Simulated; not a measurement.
# Quasiparticle gap of MoS2 (2H monolayer), part 2 of 2

Wanted: the fundamental gap of MoS2 (2H monolayer) with a many-body correction, and what it costs.

PBE, then G0W0 on it, plane waves, PAW. Known limits of the many-body steps: not at the basis limit; coarse mesh for a sheet; no spin-orbit coupling.

So far. Step 3 (Bands along the symmetry lines): The gap is direct, at (0.333, 0.333, 0.000).

## (4) G0W0 on the 9×9×1 mesh

G0W0 replaces the xc potential by the self-energy, built once from these orbitals. Only a window of levels is corrected, while the sums run over the empty bands that the input names.

This step: G0W0 on PBE, plane waves, PAW.

File input.yaml:

```yaml
crystal:
  lattice:
    - [3.1539843535, 0.0, 0.0]
    - [-1.5769921768, 2.7314305733, 0.0]
    - [0.0, 0.0, 29.5]
  atoms:
    - { symbol: Mo, position: [0.3333333333, 0.6666666667, 0.5] }
    - { symbol: S, position: [0.6666666667, 0.3333333333, 0.5531363812] }
    - { symbol: S, position: [0.6666666667, 0.3333333333, 0.4468636188] }
  periodic: [true, true, false]
kpoints:
  mp_grid: { grid: [9, 9, 1] }
hamiltonian:
  xc: pbe
scf:
  occupations: { method: fixed }
  convergence: { dr2_threshold: 1.0e-10 }
gw:
  n_empty_bands: 412
  ecut_chi: 80.0
  qp_bands: [v2, c2]
  qp_kpoints: band_edges
  screening: { model: contour_deformation }
```

Run with:

```sh
$ dft run input.yaml --threads 3 --pin off --max-ram 64512MiB --backend cuda --events-out ev --progress --plain --runs-dir out --devices 1 --max-vram 24GiB  # rebuilt from the run's record
```

Numbers of over 12 decimals in the logs are rounded to 6 here.

The log of the run:

```text
GPUs: using 1 of 1 available (devices: 1).
[...]
GPU FFT provider: cuFFT
GPU libraries: cuBLAS 13.8.2, cuFFT 12.4.0, cuSOLVER 12.3.4
Crystal: 3 atoms, lattice volume = 254.139 Å³
Basis set: ecut = 420 eV, 4935 PW (Γ)
Bands: 17, of which v1, the nominal top of the filled ones, is band 13 counted from 1 (12 counted from 0)
Symmetry: 12 space group operations
[...]
k-points: 12 of 81 (time reversal used)
[...]
GPU buffer pool allocated for 115200 grid points (all kernels)
[...]
SCF iter   1: F=—  HF=-6762.797439 eV  |F-HF|=—  |Δ(HF+E_count)|=         —  Δρ=2.54e-3  dr2=5.92e-3  ethr=1.77e-3  ⟨swp⟩=7.8  Hψ=1417  notcnv=0  defer=24
[...]
SCF iter  11: F=-6762.806885 eV  HF=-6762.806885 eV  |F-HF|=2.73e-11  |Δ(HF+E_count)|=  5.46e-12  Δρ=3.48e-8  dr2=4.03e-12  ethr=1.00e-12  ⟨swp⟩=10.3  Hψ=1146  notcnv=0
SCF 1 converged in 11 iterations: F = -6762.806885 eV  dr2 = 4.03e-12
[...]
the band table was solved once the SCF had ended and its energy, with any forces and stress, was formed, with the checks that follow a solve (1836 applications of the Hamiltonian). They found nothing against the state; the energy, forces and stress were not computed again (output.eigenvalues in the input reference)
[...]
NSCF: frozen V_eff on 12 k-points
G₀W₀ screening: q 1/12
[... further progress lines ...]
[...]
SCF converged after 11 iterations
Free energy (F): -6762.806885 eV
[...]
Internal energy: -6762.806885 eV  (E = F + TS)
E sigma→0 (E₀):  -6762.806885 eV
Fermi energy:    -5.920218 eV
[...]
--- Band table (eV; the first three rows and the last of 12) ---
[... rows of the band table ...]
--- G₀W₀: contour deformation, 7 samples at zero and on the imaginary axis and 2 off it, 81 q-points, 412 empty bands' worth ---
  eigenvalues of the whole cell's RPA ε∞ on this k-mesh (on a slab, of 1 + 4πα/V) = 1.1676, 3.8718, 3.8718; static W/v taken at q = 0 is 0.474537
  gw.qp_kpoints: band_edges: 12 of 12 stored k-points solved, in 1 pass; an edge of the gap read off the rows below is read off those points alone
    ik  band        ε_KS         Σx   Σc(E_QP)       V_xc       Z   E_QP_lin       E_QP  E_QP is
     0    12     -7.3684   -20.2668     1.5048   -18.6752  0.7191    -7.4553    -7.4552  root
     0    13     -6.0021   -18.5847     0.8833   -17.5846  0.7201    -6.1192    -6.1189  root
     0    14     -3.0807   -13.7226    -4.0115   -18.4666  0.7208    -2.3317    -2.3482  root
     0    15     -3.0807   -13.7226    -4.0115   -18.4666  0.7208    -2.3317    -2.3482  root
     1    12     -7.0117   -18.4758     1.9606   -16.1735  0.7239    -7.3565    -7.3533  root
     1    13     -6.0900   -18.9093     0.9388   -17.8682  0.7188    -6.1925    -6.1923  root
     1    14     -3.3122   -13.4002    -3.8449   -17.8937  0.7151    -2.6497    -2.6635  root
     1    15     -3.2757   -13.7554    -4.0661   -18.5739  0.7267    -2.5066    -2.5232  root
     2    12     -7.1660   -18.0182     2.2687   -15.3202  0.7189    -7.6008    -7.5953  root
     2    13     -6.5320   -19.2789     1.1415   -18.0469  0.7141    -6.6227    -6.6225  root
     2    14     -3.7532   -13.2599    -3.7873   -17.6966  0.7224    -3.0914    -3.1037  root
     2    15     -3.4279   -14.4531    -3.8693   -19.0262  0.7126    -2.7081    -2.7240  root
     3    12     -7.2130   -19.5389     1.9655   -17.3500  0.7155    -7.4379    -7.4365  root
     3    13     -6.9204   -18.8000     1.3002   -17.3599  0.7129    -7.0608    -7.0603  root
     3    14     -3.6370   -15.4165    -4.0478   -20.2402  0.7126    -2.8424    -2.8612  root
     3    15     -3.5672   -14.1335    -4.0895   -18.9337  0.7144    -2.8401    -2.8566  root
     4    12     -6.8670   -18.9376     1.9362   -16.7180  0.7224    -7.1524    -7.1504  root
     4    13     -6.6476   -18.1582     1.2853   -16.6420  0.7238    -6.8797    -6.8784  root
     4    14     -3.5936   -16.5088    -4.3522   -21.7138  0.7077    -2.7167    -2.7408  root
     4    15     -3.1610   -15.3888    -4.5508   -20.7133  0.6994    -2.3627    -2.3872  root
     5    12     -6.8455   -18.3138     2.0913   -15.8347  0.7250    -7.2372    -7.2332  root
     5    13     -6.3623   -19.3353     1.0768   -18.1742  0.7155    -6.4468    -6.4465  root
     5    14     -3.7375   -13.2103    -3.7045   -17.5537  0.7229    -3.0868    -3.0985  root
     5    15     -3.3904   -13.8220    -4.1892   -18.7928  0.7303    -2.5911    -2.6088  root
     6    12     -7.1007   -18.5405     2.2608   -15.8888  0.7186    -7.4959    -7.4915  root
     6    13     -6.7453   -19.6661     1.2593   -18.3365  0.7113    -6.8156    -6.8154  root
     6    14     -3.9379   -13.6203    -3.7153   -18.0008  0.7246    -3.2606    -3.2727  root
     6    15     -3.4106   -14.9560    -4.2012   -19.9111  0.7086    -2.6371    -2.6567  root
     7    12     -7.5869   -18.9475     2.4758   -16.1005  0.7064    -7.9624    -7.9580  root
     7    13     -6.5613   -19.2159     1.2105   -17.8885  0.7184    -6.6785    -6.6782  root
     7    14     -3.6721   -14.9046    -3.9798   -19.6204  0.7157    -2.9194    -2.9361  root
     7    15     -3.2345   -15.8416    -4.5777   -21.2301  0.7006    -2.3978    -2.4236  root
     8    12     -7.6489   -18.3021     2.2375   -15.7026  0.7117    -8.0157    -8.0109  root
     8    13     -6.3089   -18.8014     1.0463   -17.6162  0.7241    -6.4482    -6.4478  root
     8    14     -3.5820   -16.4052    -4.2129   -21.4386  0.7073    -2.7390    -2.7614  root
     8    15     -2.9617   -15.7440    -4.7215   -21.2522  0.6951    -2.1464    -2.1750  root
     9    12     -7.3381   -18.9042     2.3963   -16.1311  0.7127    -7.7192    -7.7148  root
     9    13     -6.5978   -19.6329     1.1279   -18.4508  0.7138    -6.6520    -6.6519  root
     9    14     -3.7685   -13.9099    -3.7361   -18.3065  0.7220    -3.0955    -3.1080  root
     9    15     -3.2002   -16.2547    -4.6636   -21.7540  0.6984    -2.3362    -2.3646  root
    10    12     -7.8276   -19.3017     2.5991   -16.3501  0.7006    -8.1849    -8.1801  root
    10    13     -6.2141   -19.2058     0.7208   -18.4472  0.7206    -6.2520    -6.2520  root
    10    14     -3.7926   -16.0299    -3.8649   -20.6614  0.7131    -3.0084    -3.0259  root
    10    15     -2.7115   -15.3667    -4.7611   -20.8857  0.6927    -1.9232    -1.9537  root
    11    12     -8.1194   -19.9215     2.7401   -16.8732  0.6877    -8.4315    -8.4276  root
    11    13     -5.9202   -19.2579     0.4027   -18.8632  0.7226    -5.9122    -5.9122  root
    11    14     -4.1432   -16.2064    -3.6111   -20.5806  0.7193    -3.3651    -3.3801  root
    11    15     -2.8846   -12.6504    -4.3710   -17.7782  0.7229    -2.1088    -2.1278  root
```

It took 31 s on 1 × NVIDIA H100 80GB HBM3 (shared by 3 runs) with 3 threads of AMD EPYC 7R13 (Zen 3), shared host; peak memory 2 GiB.

Numbers from this step:

* bands summed: 425
* plane waves in the screening matrix: 391
* q-points in the mesh: 81
* G0W0 gap on the mesh: 2.532 eV
* k of the valence top: 0.3333, 0.3333, 0
* k of the conduction bottom: 0.3333, 0.3333, 0
* starting gap on the mesh: 1.777 eV
* Z at the valence top: 0.7226
* Z at the conduction bottom: 0.7193
* least direct G0W0 gap on the computed points: 2.532 eV

The gap on the mesh goes from 1.78 eV to 2.53 eV, a correction of +0.76 eV. Between the two edge states, bare exchange in place of the xc potential would open the gap by 4.77 eV, and correlation takes back 4.01 eV.

Limits: finite bands, cutoff and mesh; coarse mesh for a sheet; no spin-orbit coupling. v1 is the top filled band, c1 the lowest empty one. Levels before and after the correction, in eV, zero at the valence-band top of each column:

```tsv
	conduction bottom	valence top
Kohn-Sham	1.78	0.00
G0W0	2.53	0.00
```

```tsv
	level	occupation	energy (eV)
Kohn-Sham	(0.333 0.333 0) v2	2	-2.199
Kohn-Sham	(0.333 0.333 0) v1	2	0.000
Kohn-Sham	(0.333 0.333 0) c1	0	1.777
Kohn-Sham	(0.333 0.333 0) c2	0	3.036
G0W0	(0.333 0.333 0) v2	2	-2.515
G0W0	(0.333 0.333 0) v1	2	0.000
G0W0	(0.333 0.333 0) c1	0	2.532
G0W0	(0.333 0.333 0) c2	0	3.784
```

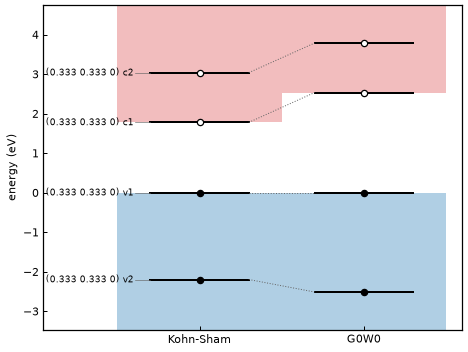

Levels before and after the correction. Shaded: valence and conduction bands. Filled marks are occupied levels, open marks empty ones.

The parts of the quasiparticle energy at the two band edges (eV; QP = start + Σx + Σc − Vxc):

```tsv
run	edge	start	Σx	Σc	Vxc	Z	QP
G0W0	valence top	-5.92	-19.26	0.40	-18.86	0.72	-5.91
G0W0	conduction bottom	-4.14	-16.21	-3.61	-20.58	0.72	-3.38
```

## (5) Spin-orbit coupling

The many-body steps leave out spin-orbit coupling, so its effect is taken from a two-component run, with twice the bands.

This step: DFT, PBE with spin-orbit coupling, plane waves, PAW.

input.yaml, the sections that differ from step 4:

```yaml
kpoints:
  mp_grid: { grid: [9, 9, 1] }
  band_path:
    path: [[0.0, 0.0, 0.0], [0.5, 0.0, 0.0], [0.3333333333, 0.3333333333, 0.0]]
    npoints: 1
scf:
  occupations: { method: fixed }
  n_extra_bands: 10
magnetization:
  noncollinear: true
  spin_orbit: true
output:
  eigenvalues: true
  forces: true
  stress: true
# crystal, hamiltonian: as in step 4
# gw: removed
```

The log of the run:

```text
[...]
GPUs: using 1 of 1 available (devices: 1).
[...]
non-collinear run that drives no moment, with spin-orbit: no starting moment large enough to seed its density (crystal.atoms[].spin), no starting occupations that ask for one, no magnetisation constraint and no magnetic field, so the semilocal B_xc is pinned to zero
[...]
GPU FFT provider: cuFFT
GPU libraries: cuBLAS 13.8.2, cuFFT 12.4.0, cuSOLVER 12.3.4
Crystal: 3 atoms, lattice volume = 254.139 Å³
Basis set: ecut = 420 eV, 4935 PW (Γ), exchange–correlation on 48×48×400 points (8 copies of the dense FFT grid, shifted against one another)
Bands: 36, of which v1, the nominal top of the filled ones, is band 26 counted from 1 (25 counted from 0)
Symmetry: 12 space group operations + 12 with time reversal
[...]
k-points: 12 of 81 (time reversal used)
Projection manifold: j_resolved (fully-relativistic pseudo-atomic orbitals)
[...]
GPU buffer pool allocated for 115200 grid points (all kernels)
[...]
SCF iter   1: F=—  HF=-6765.429233 eV  |F-HF|=—  |Δ(HF+E_count)|=         —  Δρ=4.05e-2  dr2=6.33e0  dr2_m=0.00e0 (ungated)  ethr=3.10e-3  |M|=0.00e0 ∫|m|=0.00e0 μB  |m|>n=0.0e0 m-floor=0.0e0 τ_xc=0.0e0  β_m=0.30  ⟨swp⟩=7.8  Hψ=2730  notcnv=0  defer=60
[...]
SCF iter  10: F=-6763.985335 eV  HF=-6763.985335 eV  |F-HF|=2.72e-8  |Δ(HF+E_count)|=   2.87e-8  Δρ=5.40e-6  dr2=4.49e-8  dr2_m=0.00e0 (ungated)  ethr=3.85e-10  |M|=0.00e0 ∫|m|=0.00e0 μB  |m|>n=0.0e0 m-floor=0.0e0 τ_xc=0.0e0  ⟨swp⟩=32.1  Hψ=4394  notcnv=0
SCF 1 converged in 10 iterations: F = -6763.985335 eV  dr2 = 4.49e-8
[...]
SCF converged after 10 iterations
Magnetization: |M| = 0.0000 μB,  M = (+0.0000, +0.0000, +0.0000) μB
Absolute magnetization: 0.0000 μB (∫|m|)
  site 0: m = (+0.0000, +0.0000, +0.0000) μB, |m| = 0.0000 μB  (R = 0.99 Å)
  site 1: m = (+0.0000, +0.0000, +0.0000) μB, |m| = 0.0000 μB  (R = 0.99 Å)
  site 2: m = (+0.0000, +0.0000, +0.0000) μB, |m| = 0.0000 μB  (R = 0.99 Å)
Free energy (F): -6763.985335 eV
[...]
Internal energy: -6763.985335 eV  (E = F + TS)
E sigma→0 (E₀):  -6763.985335 eV
Fermi energy:    -5.845188 eV
[...]
--- Forces (eV/Å), atoms counted from 1 ---
  atom   1  Mo    -0.00000000    -0.00000000     0.00000000
  atom   2  S      0.00000000    -0.00000000     0.10440221
  atom   3  S      0.00000000    -0.00000000    -0.10440221
  max |Σ_I F_I| component: 1.11e-16 eV/Å
--- 2D stress c σ (N/m, compression-positive) ---
        1.852723       0.000000       0.000000
        0.000000       1.852723       0.000000
        0.000000       0.000000       0.000000
  P = ½ c Tr σ = 1.8527 N/m
--- Band table (eV; the first three rows and the last of 12) ---
[... rows of the band table ...]
```

The job ended after 7.9 s (1 × NVIDIA H100 80GB HBM3 (shared by 3 runs) with 3 threads; peak memory 1 GiB).

This step gave:

* gap: 1.699 eV
* valence top at: K
* conduction bottom at: K
* least direct gap: 1.699 eV
* cell height: 29.5 Å
* thickness between outer atoms: 3.135 Å
* ionisation potential (top face): 5.845 eV
* electron affinity (top face): 4.146 eV

The gap stands −0.08 eV against PBE.

With spin-orbit coupling the PBE gap goes from 1.777 eV to 1.699 eV, a change of −0.078 eV, read at the same corners and edge points and on the mesh. Added to the G0W0 gap, 2.532 eV, it gives 2.454 eV.

## (6) Results

* PBE gap: 1.78 eV, direct
* G0W0 gap on the mesh: 2.53 eV, from k = (0.333, 0.333, 0.000) to k = (0.333, 0.333, 0.000)
* with the spin-orbit change: 2.45 eV
* GW settings: 9×9×1 mesh, 412 empty bands, screening to 80 eV
* known limits: not at the basis limit; coarse mesh for a sheet

The correction moves the gap on the mesh from 1.78 eV to 2.53 eV (+0.76 eV): the valence edge shifts by +0.01 eV and the conduction edge by +0.76 eV on the run's own scale; in a sheet such absolute shifts are far from their band limit. Z is 0.72 and 0.72 at the edges, as usual for well-defined quasiparticles. The GW step took 31 s, about 6.4 times the 4.9 s of the PBE step. Bands and cutoff are finite, so the gap is not at the basis limit. The miss can reach some tenths of an eV and take either sign; the mesh is an error of its own. Against experiment, by G0W0@PBE with the spin-orbit change: the gap of 2.45 eV lies −0.30 eV from the measured 2.75 eV (electronic, 77 K, 2017); the direct gap of 2.45 eV lies +0.52 eV from the measured 1.93 eV (exciton, 100 K, on c-plane sapphire, 2022); the gap of 2.45 eV lies +0.12 eV from the measured 2.33 eV (electronic, 300 K, on hBN, 2019); the direct gap of 2.45 eV lies +0.65 eV from the measured 1.8 eV (exciton, 300 K, 2017); the gap of 2.45 eV lies +0.45 eV from the measured 2 eV (electronic, 300 K, on HOPG, 2018). An exciton line or allowed optical edge lies below the quasiparticle gap by the binding energy; a forbidden edge can push the onset above it. The computed sheet is free-standing; a substrate or cover screens it further and lowers both gap and binding, while the exciton line moves little. The calculation has static nuclei and no excitons; a measured gap holds zero-point and thermal motion, which mostly lowers it. The mesh in the plane is coarse for a sheet; gap and any exciton binding can still move on denser ones.

[Paths, hosts, dates, memory and timing lines, banners, echoed tables and standing remarks are left out of the program output.]

[Logs are printed without paths, hosts, clocks, repeated set-up lines and the standing remarks that a program may print on its own settings, such as how far it seeks lower states.]

[Runs of the session that timed out or met a known fault of the program may be left out.]

[Cells called generated may have been cut or substituted from an entry of the Crystallography Open Database or the Materials Project.]

[Hosts, paths, dates, database ids (printed as entryN), source tags and the programs' standing remarks are cut or masked in the printed files.]
